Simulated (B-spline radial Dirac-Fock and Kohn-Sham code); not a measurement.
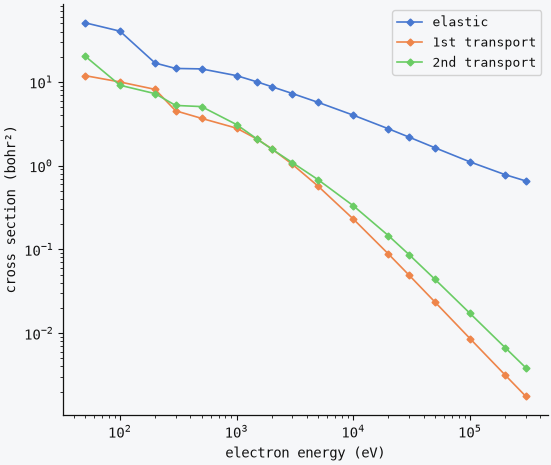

Integrated elastic and transport cross sections for electrons against energy. The figure is for atomic Sg. Method: Dirac partial waves in the static Dirac–Fock field with Furness–McCarthy exchange, no polarisation or absorption (computed with a radial B-spline solver).

Question: What are the elastic and first transport cross sections at 1.00 keV?

Answer: 11.9 and 2.80 bohr².
